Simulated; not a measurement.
**CH₅AlF₂S: density, localisation and related maps**

Input

```
crystal:
  periodic: [false, false, false]
  atoms:
    - { symbol: Al, position_ang: [-1.389717, -0.243472, -0.295204] }
    - { symbol: C, position_ang: [0.380277, -1.079206, -0.477433] }
    - { symbol: F, position_ang: [-2.253078, 0.282046, -1.61953] }
    - { symbol: F, position_ang: [-2.171624, -0.22326, 1.17728] }
    - { symbol: H, position_ang: [1.356392, 0.972192, 0.23198] }
    - { symbol: S, position_ang: [0.990387, 2.22881, 0.610514] }
    - { symbol: H, position_ang: [0.895868, -1.131022, 0.497032] }
    - { symbol: H, position_ang: [0.271801, -2.118798, -0.832151] }
    - { symbol: H, position_ang: [1.015637, -0.550842, -1.208642] }
    - { symbol: H, position_ang: [0.904056, 1.863552, 1.916354] }
magnetization:
  spin_polarized: true
basis:
  gaussian: { orbitals: "6-31G*" }
hamiltonian:
  xc: pbe
  dispersion: d4
relax:
  f_tol: 0.03
  max_steps: 50
output:
  orbitals: {}
```

Command:

```sh
dft run input.yaml --threads 2 --pin off --max-ram 3072MiB --backend cpu --events-out ev --progress --plain --runs-dir out
```

The fields are those of the relaxed geometry.

These are results of UKS PBE-D4/6-31G* in the program, not measurements.

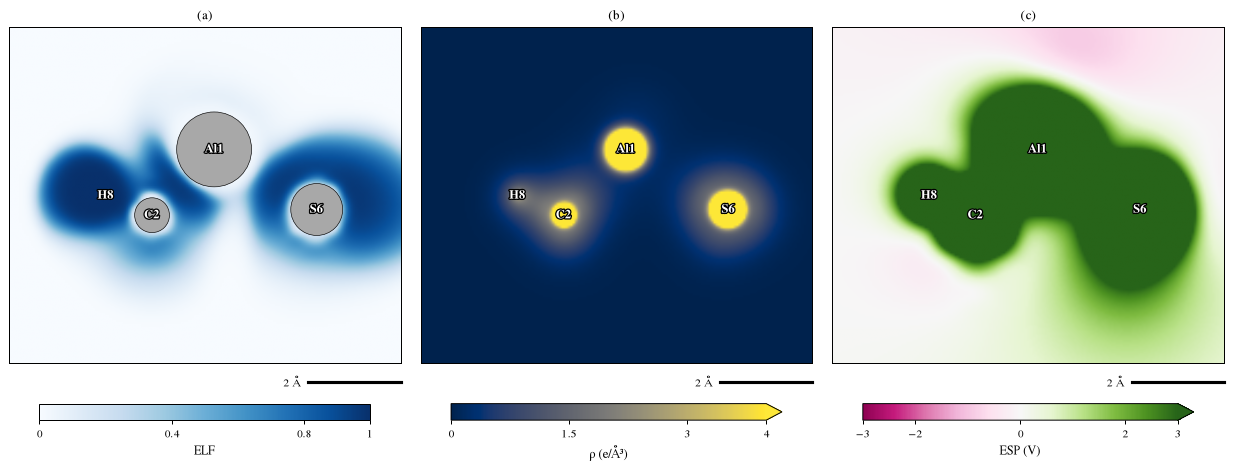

Figure 1. (a) electron localisation function; (b) total electron density; (c) electrostatic potential on the plane of atoms C2, Al1 and S6. Grey discs cover the atomic cores in the ELF map.

Q: What does the map show?

A: The section cuts through Al, C, S and H sites. C–Al (1.96 Å): ρ is about 0.71 e/Å³ halfway; the ELF peaks at about 0.95 between the atoms; a shared but strongly polarised pair. Al–S (2.57 Å): ρ at the midpoint is about 0.33 e/Å³, with its minimum of 0.21 e/Å³ about 0.9 Å from Al; the ELF peaks at about 0.95 in the valence shell of S, 1.0 Å from its nucleus, and is about 0.85 at the midpoint. C–H (1.10 Å): ρ at the midpoint is about 1.8 e/Å³; the ELF climbs to about 1 towards the hydrogen, as it does in any bond to H (an ordinary covalent bond to hydrogen). The ELF also peaks beside S6, away from the bonds: lone-pair regions. In this plane, outside the dense part of the molecule, the potential is most negative (−0.9 V) near F3 and F4, which lies off the plane.

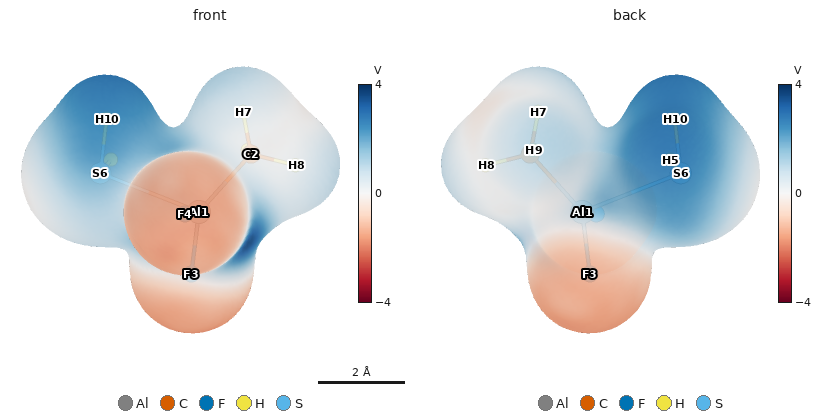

Figure 2. The molecular electrostatic potential painted on the density surface at 0.004 e/bohr³, seen from the front and from behind; red is negative and blue positive.

Q: Which sites attract a positive test charge, and which a negative one?

A: A positive charge is drawn to the negative regions and a negative charge to the positive ones. The most negative region (about −1.7 V) lies over F3 and F4, the most positive (about +3.3 V) over Al1.

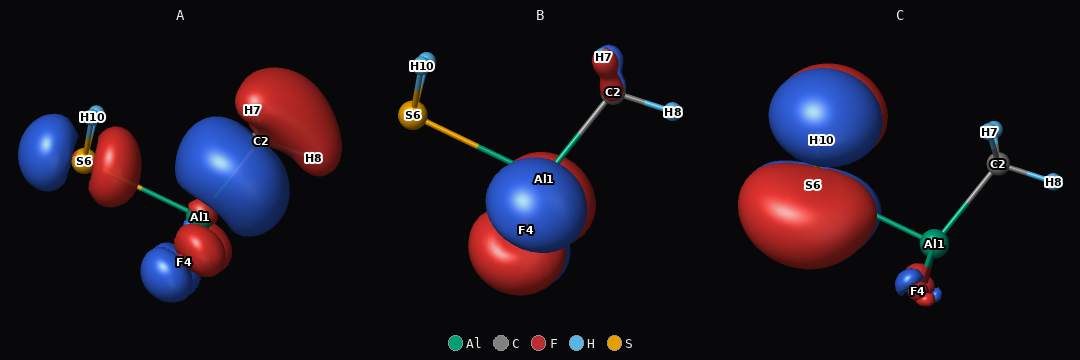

Figure 3. Three frontier orbitals at ±0.1 Å⁻³ᐟ² (blue and red are the two phases), in no order.

Q: Which picture is the HOMO−1, the HOMO and the LUMO?

A: B is the HOMO−1 (−7.80 eV). Its weight (Hirshfeld) is mainly on F4 (about 45 %) and F3 (about 45 %); largely a combination of lone pairs on F4 and F3. A is the HOMO (−6.67 eV). By Hirshfeld shares it lies mainly on C2 (about 45 %), Al1 (about 15 %), S6 (about 10 %), F3 (about 5 %) and F4 (about 5 %). C is the LUMO (−1.59 eV). By Hirshfeld shares it lies mainly on S6 (about 60 %), H5 (about 20 %) and H10 (about 20 %).

Q: What is the HOMO–LUMO gap?

A: 5.08 eV between the orbital energies.

The PBE-D4/6-31G* relaxation behind this (10 atoms in its input) took 85 s of wall time on 2 threads of Arm Neoverse V1, with a peak memory of 0.18 GiB. The host was shared with other jobs. The program was a development build.
